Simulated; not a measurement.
# What BiCl3 (model cell, started as ReO3 type) distorts into

Wanted: the energy along a soft mode of BiCl3 (model cell, started as ReO3 type) and the structure at the end.

Calculated with an electronic-structure code; DFT PBE, scalar-relativistic, plane waves, PAW.

The structure was built from a prototype and need not be the compound's stable phase.

**1. The starting structure**

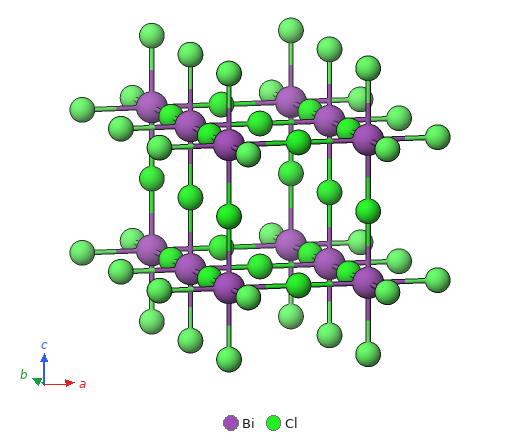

The starting structure, seen slightly off an axis (bismuth purple, chlorine green). 1×2×1 cells are drawn. Some periodic images of atoms are drawn too.

**2. Response at finite wavevector**

The cell comes from relaxations at this level that are not shown. Stability and thermal properties need the whole zone. Linear response on a 2×2×2 q mesh gives force constants as far as a supercell of that size would, and the tensors from the zone-centre run are typed in so that the long-range dipole term is interpolated apart.

input.yaml reads:

```yaml
crystal:
  lattice:
    - [5.4453001121, 0.0, 0.0]
    - [0.0, 5.4453001121, 0.0]
    - [0.0, 0.0, 5.4453001121]
  atoms:
    - { symbol: Bi, position: [0.0, 0.0, 0.0] }
    - { symbol: Cl, position: [0.5, 0.0, 0.0] }
    - { symbol: Cl, position: [0.0, 0.5, 0.0] }
    - { symbol: Cl, position: [0.0, 0.0, 0.5] }
kpoints:
  mp_grid: { grid: [4, 4, 4] }
hamiltonian:
  xc: pbe
scf:
  occupations: { method: fixed }
output:
  eigenvalues: true
phonons:
  method: dfpt
  qmesh: [2, 2, 2]
  temperatures: { t_max: 1000, t_step: 50 }
  qpath:
    path:
      - [[0.0, 0.0, 0.0], [0.0, 0.5, 0.0], [0.5, 0.5, 0.0], [0.0, 0.0, 0.0], [0.5, 0.5, 0.5], [0.0, 0.5, 0.0]]
      - [[0.5, 0.5, 0.5], [0.5, 0.5, 0.0]]
    npoints: 10
  non_analytic_term:
    high_frequency_dielectric_tensor: [[5.2808, 0.0, 0.0], [0.0, 5.2808, 0.0], [0.0, 0.0, 5.2808]]
    born_effective_charges:
      - { species: Bi, tensor: [[6.6036, 0.0, 0.0], [0.0, 6.6036, 0.0], [0.0, 0.0, 6.6036]] }
      - { species: Cl, tensor: [[-5.8668, 0.0, 0.0], [0.0, -0.3684, 0.0], [0.0, 0.0, -0.3684]] }
      - { species: Cl, tensor: [[-0.3684, 0.0, 0.0], [0.0, -5.8668, 0.0], [0.0, 0.0, -0.3684]] }
      - { species: Cl, tensor: [[-0.3684, 0.0, 0.0], [0.0, -0.3684, 0.0], [0.0, 0.0, -5.8668]] }
    source: "zone-centre run at this cell"
```

Launch:

```
dft run input.yaml --threads 4 --pin off --max-ram 7168MiB --backend cpu --events-out ev --progress --plain --runs-dir out
```

Numbers of over 12 decimals in the logs are rounded to 6 here.

Log:

```text
Engine: dft, aarch64-unknown-linux-gnu
Pseudopotentials: kind: paw
Pseudopotential: Bi, paw, valence charge 15, recommended cutoff 420 eV (normal), Bi.paw
Pseudopotential: Cl, paw, valence charge 7, recommended cutoff 420 eV (normal), Cl.paw
Functional definition: PBE
  parameter kappa = 0.804
  parameter beta = 0.066725
  exchange = pbe_x(kappa = kappa, mu = beta*pi^2/3)
  correlation = pbe_c(beta = beta)
Crystal: 4 atoms, lattice volume = 161.460 Å³
Basis set: ecut = 420 eV, 3119 PW (Γ), exchange–correlation on 80×80×80 points (8 copies of the dense FFT grid, shifted against one another)
Bands: 22, of which v1, the nominal top of the filled ones, is band 18 counted from 1 (17 counted from 0)
Symmetry: 48 space group operations
k-points: 10 of 64
Non-local potential: Bi, projectors of the file, l = 0: 2, l = 1: 2, l = 2: 2, l = 3: 2
Non-local potential: Cl, projectors of the file, l = 0: 2, l = 1: 2, l = 2: 2
PAW form: soft (Blöchl's): semilocal exchange-correlation on the pseudo side does not see the compensation charge
PAW one-centre angular grid: Bi, 590 points (default); XC on 64 Gauss nodes
PAW one-centre angular grid: Cl, 110 points (default); XC on 64 Gauss nodes
Initial density: superposition of atomic densities (neutral atoms: chi_scale 0, normalization atom), corrected by the library's trained network
Initial wavefunctions: pseudopotential atomic-orbital guess
Functional: x = pbe(κ = 0.804, μ = 0.219515), c = pbe(β = 0.066725)
SCF iter   1: F=—  HF=-15638.665288 eV  |F-HF|=—  |Δ(HF+E_count)|=         —  Δρ=1.53e-3  dr2=1.14e-2  ethr=1.77e-3  ⟨swp⟩=5.2  Hψ=973  notcnv=0  defer=15
preconditioner: auto → Resta (q_TF=auto, 2.125 Å⁻¹)  ε∞=3.2  [insulator: Δε(μ)=1.310 eV  Ē_g=10.083 eV  n_scr=26 (ndim 8)  ℏωp=14.9 eV  f_vac=0.301  ε∞_Penn≈3.2  vacuum switching on, ρ_ref=7.4e-3 e/Å³]
SCF iter   2: F=—  HF=-15638.665173 eV  |F-HF|=—  |Δ(HF+E_count)|=   1.15e-4  Δρ=7.32e-4  dr2=2.67e-3  ethr=3.15e-5  ⟨swp⟩=3.0  Hψ=458  notcnv=0  defer=15
SCF iter   3: F=—  HF=-15638.666407 eV  |F-HF|=—  |Δ(HF+E_count)|=   1.23e-3  Δρ=2.43e-4  dr2=2.75e-4  ethr=7.42e-6  ⟨swp⟩=2.8  Hψ=368  notcnv=0  defer=15
SCF iter   4: F=—  HF=-15638.666322 eV  |F-HF|=—  |Δ(HF+E_count)|=   8.45e-5  Δρ=7.19e-5  dr2=1.07e-5  ethr=7.64e-7  ⟨swp⟩=2.9  Hψ=401  notcnv=0  defer=15
SCF iter   5: F=—  HF=-15638.666315 eV  |F-HF|=—  |Δ(HF+E_count)|=   7.13e-6  Δρ=1.30e-5  dr2=4.73e-7  ethr=2.97e-8  ⟨swp⟩=2.3  Hψ=300  notcnv=0  defer=14
SCF iter   6: F=—  HF=-15638.666309 eV  |F-HF|=—  |Δ(HF+E_count)|=   6.11e-6  Δρ=2.97e-6  dr2=1.11e-8  ethr=1.31e-9  ⟨swp⟩=2.0  Hψ=395  notcnv=0  defer=12
SCF iter   7: F=—  HF=-15638.666309 eV  |F-HF|=—  |Δ(HF+E_count)|=   8.59e-9  Δρ=6.58e-7  dr2=7.05e-10  ethr=3.07e-11  ⟨swp⟩=2.0  Hψ=400  notcnv=0  defer=12
SCF iter   8: F=—  HF=-15638.666309 eV  |F-HF|=—  |Δ(HF+E_count)|=  1.53e-10  Δρ=1.09e-7  dr2=2.54e-11  ethr=1.96e-12  ⟨swp⟩=2.0  Hψ=400  notcnv=0  defer=12
SCF iter   9: F=-15638.666309 eV  HF=-15638.666309 eV  |F-HF|=7.28e-12  |Δ(HF+E_count)|=  1.09e-11  Δρ=9.01e-9  dr2=1.03e-13  ethr=1.00e-12  ⟨swp⟩=10.8  Hψ=1488  notcnv=0
SCF 1 converged in 9 iterations: F = -15638.666309 eV  dr2 = 1.03e-13
  greatest PAW one-centre occupation: 0.991 electrons in one spin orbital (limit 2), on the Bi atom at site 0 (counted from 0), in its partial waves of l = 2
NSCF: frozen V_eff on 10 k-points
NSCF: frozen V_eff on 27 k-points
DFPT response loops at q = (0, 0, 0) (fractional): preconditioner auto → none (the input reference at scf.mixing.eps_inf says where Resta's filter doesn't serve); β = 0.50; Broyden in place of MSR1
NSCF: frozen V_eff on 54 k-points
DFPT response loops at q = (0, 0, -0.5) (fractional): mixed as the last ones told, above
NSCF: frozen V_eff on 54 k-points
DFPT response loops at q = (0, -0.5, -0.5) (fractional): mixed as the last ones told, above
NSCF: frozen V_eff on 54 k-points
DFPT response loops at q = (-0.5, -0.5, -0.5) (fractional): mixed as the last ones told, above
SCF converged after 9 iterations
Free energy (F): -15638.666309 eV
Harris-Foulkes:  -15638.666309 eV  (|F-HF|=7.28e-12)
Internal energy: -15638.666309 eV  (E = F + TS)
E sigma→0 (E₀):  -15638.666309 eV
Fermi energy:    0.563927 eV
--- Per-component energies (eV) ---
  E_band       = -353.951448
  E_kinetic    = 780.755504
  E_local      = -3510.196349  (includes V_loc(G=0)·N_el)
  E_nonlocal   = 649.272444
  E_hartree    = 1255.864343
  E_xc         = -471.941842
  E_vxc        = -508.838624  (∫ρ·V_xc dr)
  E_paw        = -12640.508575  (= ΣΔE_a)
  E_vpaw       = -276.672971  (= ΣTr[D̂ρ^β])
  E_aug_tail   = -0.000144  (compensation charges beyond the density's cutoff)
  E_ewald      = -1701.911690
  E_smearing   = -0.000000  (= −TS)
  E_closure    = -0.000000  (closes the sum)
  Σ components = -15638.666309   (vs F -15638.666309, Δ=0.00e0)
--- Band table (eV; the first three rows and the last of 10) ---
  k-point 0: bands = [... 14 lower, -0.9445, -0.8968, -0.8968, -0.8968, 6.1039, 6.5240, 6.5240, 6.5240]
  k-point 1: bands = [... 14 lower, -0.9902, -0.9323, -0.9156, -0.9156, 4.7441, 6.1988, 6.1988, 6.5984]
  k-point 2: bands = [... 14 lower, -0.9672, -0.9448, -0.9160, -0.9160, 2.8725, 5.9900, 5.9900, 7.6647]
  k-point 9: bands = [... 14 lower, -0.4286, -0.4286, -0.4286, 0.5639, 1.8304, 1.8304, 1.8304, 7.4442]
--- Phonons (Γ-DFPT): 3 representative perturbations + reference (Σ response iterations 9) ---
  ASR residual: 3.503e-5 → 0.000e0 eV/Å²; symmetrization residual: 1.068e-5 eV/Å²
  ASR residual per site (eV/Å²): 2.51e-5 3.50e-5 3.50e-5 3.50e-5
  Γ frequencies (cm⁻¹): -96.94 -96.94 -96.94 0.00 0.00 0.00 2.59 2.59 2.59 39.40 39.40 39.40
--- Phonons (arbitrary-q DFPT): 4 irreducible q on the 2×2×2 mesh ---
  q = [0.0000, 0.0000, 0.0000] (star 1, of the zone-centre solve; hermiticity 1.35e-5, symmetrization 9.37e-12): -96.94 -96.94 -96.94 -0.00 0.00 0.00 2.59 2.59 2.59 39.40 39.40 39.40
  q = [0.0000, 0.0000, -0.5000] (star 3, 7 solved perturbations in 171 linear systems a pass and spin channel, the states on 27 of 64 k-point pairs; hermiticity 3.10e-6, symmetrization 8.28e-13): -93.86 -93.86 16.60 16.60 28.97 38.01 38.01 40.97 40.97 44.02 118.19 272.45
  q = [0.0000, -0.5000, -0.5000] (star 3, 7 solved perturbations in 171 linear systems a pass and spin channel, the states on 27 of 64 k-point pairs; hermiticity 2.58e-6, symmetrization 8.72e-14): -90.60 -42.84 36.47 36.47 40.26 40.26 40.36 75.37 117.14 117.14 213.81 285.33
  q = [-0.5000, -0.5000, -0.5000] (star 1, 3 solved perturbations in 63 linear systems a pass and spin channel, the states on 27 of 64 k-point pairs; hermiticity 2.78e-13, symmetrization 5.78e-13): -42.98 -42.98 -42.98 74.06 74.06 74.06 118.28 118.28 118.28 212.41 212.41 295.56
  sum rule: each row above includes the acoustic sum rule's correction from the zone centre's row sums; it moved no ω² by more than (0.52 cm⁻¹)²
  mesh force constants: q→R imaginary residual 5.36e-47; ASR residual 3.503e-5 → 0.000e0 eV/Å²; symmetrization residual 4.441e-15 eV/Å²
  interpolated dispersion: 63 rows × 12 modes
  density of states and harmonic sums: on the 12×12×12 q-mesh, interpolated from the force constants of a 2×2×2 supercell (with the dipole–dipole term of supplied tensors)
  largest difference from the sums on the solved wave vectors: F 1.61e-1 eV, S 1.61e-4 and C_V 3.23e-5 eV/K
  zero-point energy: 0.053069 eV/cell   skipped modes (ω ≤ 0): 221, of them read as no rigid motion or as one in doubt: 218 (2.628e0 modes/cell left out, lowest -96.94 cm⁻¹)   left out of the sums: 2.19e-1 of the cell's modes: C_V's classical limit lies that fraction below 3 k_B per atom; for a crystal, a wire or a layer, F and S can be off by more, and a phonons.interpolated_qmesh denser along its periods is the remedy for the sampling
```

The job ended after 40 s (4 threads of Arm Neoverse V2, shared host; peak memory 0.72 GiB).

A gap read on the k-mesh alone can miss the band edges.

This step gave:

```yaml
gap_on_the_k_mesh: 1.266 eV
volume_per_atom: 40.37 Å³
sum_rule_residual_before_enforcement: 3.50e-5 eV/Å²
lowest_frequency_on_the_path: -96.94 cm⁻¹
point_group: m-3m
highest_frequency_on_the_path_or_at_a_solved_wavevector: 295.6 cm⁻¹
highest_optical_mode_at_the_zone_centre_no_lo_to_term: 39.4 cm⁻¹
lowest_optical_zone_centre_mode: -96.94 cm⁻¹
lowest_mode_on_the_q_mesh_acoustic_modes_at_gamma_apart: -96.94 cm⁻¹
```

Frequencies (cm⁻¹) solved at each irreducible wavevector; negative means imaginary. Frequencies by wavevector, by row:

| q in reciprocal lattice units | star | mode 1 | mode 2 | mode 3 | mode 4 | mode 10 | mode 11 | mode 12 |
| --- | --- | --- | --- | --- | --- | --- | --- | --- |
| 0 0 0 | 1 | -96.9 | -96.9 | -96.9 | 0 | 39.4 | 39.4 | 39.4 |
| 0 0 -0.5 | 3 | -93.9 | -93.9 | 16.6 | 16.6 | 44 | 118.2 | 272.4 |
| 0 -0.5 -0.5 | 3 | -90.6 | -42.8 | 36.5 | 36.5 | 117.1 | 213.8 | 285.3 |
| -0.5 -0.5 -0.5 | 1 | -43 | -43 | -43 | 74.1 | 212.4 | 212.4 | 295.6 |

Interpolated from a 2×2×2 q mesh, with the LO-TO term (at Γ the limit along the path; where Γ stands inside the path, tables give the limit on arrival). The phonon branches at the labelled points (cm⁻¹):

| point | branch 1 | branch 2 | branch 3 | branch 4 | branch 9 | branch 10 | branch 11 | branch 12 |
| --- | --- | --- | --- | --- | --- | --- | --- | --- |
| Γ | -97 | -97 | 0 | 0 | 33 | 39 | 39 | 244 |
| X | -94 | -94 | 17 | 17 | 41 | 44 | 118 | 272 |
| M | -91 | -43 | 36 | 36 | 117 | 117 | 214 | 285 |
| Γ | -97 | -97 | 0 | 0 | 33 | 39 | 39 | 244 |
| R | -43 | -43 | -43 | 74 | 118 | 212 | 212 | 296 |
| X | -94 | -94 | 17 | 17 | 41 | 44 | 118 | 272 |
| jump to R | -43 | -43 | -43 | 74 | 118 | 212 | 212 | 296 |
| M | -91 | -43 | 36 | 36 | 117 | 117 | 214 | 285 |

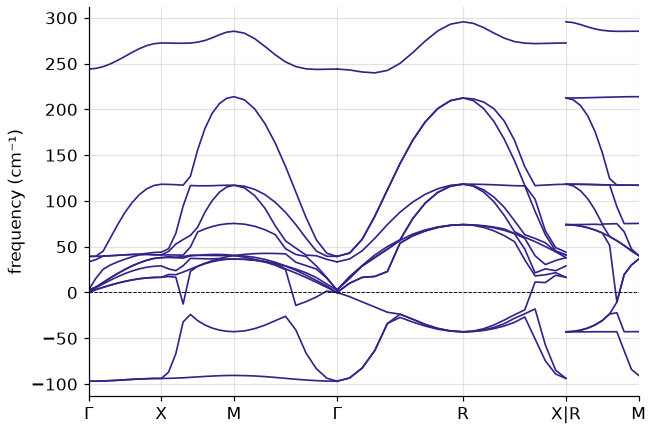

Phonon branches along the path.

Symmetry leaves 4 wavevectors to solve. The lowest mode among them, the acoustic zeros apart, lies at Γ and is imaginary, 96.9i cm⁻¹, so the energy falls along it.

**3. The mode frozen in, largest atomic shift 0 Å**

The mode followed lies at Γ with frequency 96.9i cm⁻¹ and is 3-fold degenerate, the softest among the wavevectors solved. At small amplitude the distorted cell has space group no. 38 by a symmetry search on the positions. The undistorted cell that holds it gives the zero of energy on the same k mesh.

input.yaml, the sections that differ from step 2:

```yaml
scf:
  occupations: { method: gaussian, width: 0.02 }
output:
  forces: true
  stress: true
  eigenvalues: true
# crystal, kpoints, hamiltonian: as in step 2
# phonons: removed
```

Log:

```text
[...]
Crystal: 4 atoms, lattice volume = 161.460 Å³
Basis set: ecut = 420 eV, 3119 PW (Γ), exchange–correlation on 80×80×80 points (8 copies of the dense FFT grid, shifted against one another)
Bands: 22, of which v1, the nominal top of the filled ones, is band 18 counted from 1 (17 counted from 0)
Symmetry: 48 space group operations
[...]
k-points: 10 of 64
[...]
--- Band table (eV; the first three rows and the last of 10) ---
  k-point 0: bands = [... 14 lower, -0.9445, -0.8968, -0.8968, -0.8968, 6.1039, 6.5240, 6.5240, 6.5240]
  k-point 1: bands = [... 14 lower, -0.9902, -0.9323, -0.9156, -0.9156, 4.7442, 6.1988, 6.1988, 6.5983]
  k-point 2: bands = [... 14 lower, -0.9672, -0.9448, -0.9160, -0.9160, 2.8725, 5.9900, 5.9900, 7.6647]
  k-point 9: bands = [... 14 lower, -0.4285, -0.4285, -0.4285, 0.5639, 1.8304, 1.8304, 1.8304, 7.4441]
[key lines of the parts left out:]
SCF converged after 6 iterations
Free energy (F): -15638.666309 eV
Fermi energy:    1.197019 eV
P = ⅓ Tr σ = -0.0074 GPa (-0.074 kbar)
```

It took 0.64 s on 4 threads; peak memory 0.41 GiB; 2.1 s of CPU time.

This step gave:

```
pressure                         : -0.007399 GPa
gap on the k-mesh                : 1.267 eV
energy from the undistorted cell : 0 meV/atom
```

At this level the gap is 1.27 eV on the k-mesh of the self-consistent run, which can miss the band edges.

**4. The mode frozen in, largest atomic shift 0.14 Å**

The atoms are moved along the unstable eigenvector, the largest shift by 0.14 Å, with the cell fixed.

input.yaml, the sections that differ from step 3:

```yaml
crystal:
  lattice:
    - [5.4453001121, 0.0, 0.0]
    - [0.0, 5.4453001121, 0.0]
    - [0.0, 0.0, 5.4453001121]
  atoms:
    - { symbol: Bi, position: [0.0, 0.0059994113, 0.0059994113] }
    - { symbol: Cl, position: [0.5, -0.0050820013, -0.0050820013] }
    - { symbol: Cl, position: [0.0, 0.4747970248, -0.0050820013] }
    - { symbol: Cl, position: [0.0, -0.0050820013, 0.4747970248] }
# kpoints, hamiltonian, scf, output: as in step 3
```

Log:

```text
[...]
Crystal: 4 atoms, lattice volume = 161.460 Å³
Basis set: ecut = 420 eV, 3119 PW (Γ), exchange–correlation on 80×80×80 points (8 copies of the dense FFT grid, shifted against one another)
Bands: 22, of which v1, the nominal top of the filled ones, is band 18 counted from 1 (17 counted from 0)
Symmetry: 4 space group operations
[...]
k-points: 21 of 64 (time reversal used)
[...]
--- Band table (eV; the first three rows and the last of 21) ---
  k-point 0: bands = [... 14 lower, -0.9951, -0.9727, -0.8633, -0.8608, 6.0859, 6.5556, 6.6329, 6.7109]
  k-point 1: bands = [... 14 lower, -0.9929, -0.9807, -0.9047, -0.8612, 4.9261, 6.2538, 6.3485, 6.5811]
  k-point 2: bands = [... 14 lower, -0.9999, -0.9785, -0.9459, -0.8492, 3.1296, 6.0558, 6.1439, 7.6224]
  k-point 20: bands = [... 14 lower, -0.5209, -0.4478, -0.4286, 0.5440, 1.9655, 2.1402, 2.1497, 7.4257]
[key lines of the parts left out:]
SCF converged after 6 iterations
Free energy (F): -15638.676697 eV
Fermi energy:    1.254791 eV
P = ⅓ Tr σ = 0.7953 GPa (7.953 kbar)
```

Elapsed: 1.5 s, on 4 threads; peak memory 0.4 GiB.

Numbers from this step:

* pressure: 0.7953 GPa
* gap on the k-mesh: 1.421 eV
* energy from the undistorted cell: -2.597 meV/atom

The energy, extrapolated to zero smearing, is -2.60 meV/atom against the undistorted cell.

The run ends at a pressure of 0.80 GPa, with forces up to 0.094 eV/Å.

**5. Energy along the mode, all amplitudes (two of the runs are shown above)**

An imaginary frequency means negative curvature, so the energy should fall and then rise again as anharmonic terms take over.

Numbers from this step:

* depth at the lowest point sampled: 2.597 meV/atom
* largest atomic shift at that point: 0.14 Å

The energy from the parent by largest atomic shift:

| largest atomic shift (Å) | energy from the parent (meV/atom) |
| --- | --- |
| 0.0000 | 0 |
| 0.0400 | -0.627 |
| 0.0800 | -2.04 |
| 0.1400 | -2.60 |
| 0.2200 | 11.2 |

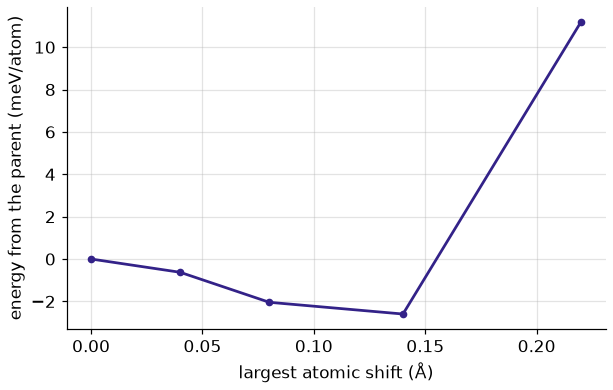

Energy from the parent against largest atomic shift.

Displacement at unit largest shift by atom:

| atom | x (Å) | y (Å) | z (Å) | size |
| --- | --- | --- | --- | --- |
| Bi1 | 0.000 | 0.233 | 0.233 | 0.330 |
| Cl2 | 0.000 | -0.198 | -0.198 | 0.280 |
| Cl3 | 0.000 | -0.980 | -0.198 | 1.000 |
| Cl4 | 0.000 | -0.198 | -0.980 | 1.000 |

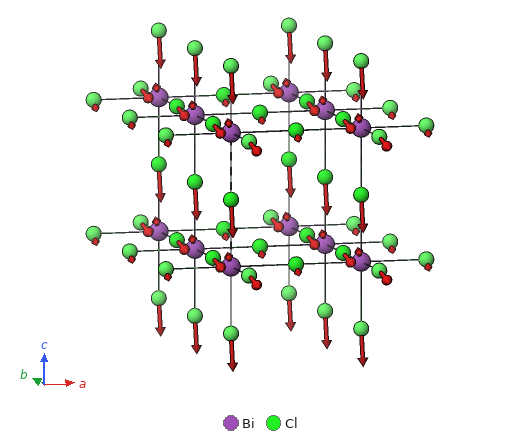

Displacement at unit largest shift as arrows, the longest 1.000 Å. 1×2×1 cells are drawn. Some periodic images of atoms are drawn too.

The lowest of the steps tried is at 0.14 Å, 2.60 meV/atom below the parent; the bottom of the well need not coincide with a step.

[end of part 1 of 3]

[Logs are printed without paths, hosts, clocks, repeated set-up lines and the standing remarks that a program may print on its own settings, such as how far it seeks lower states.]

[Hosts, paths, dates, database ids (printed as entryN), source tags and the programs' standing remarks are cut or masked in the printed files.]
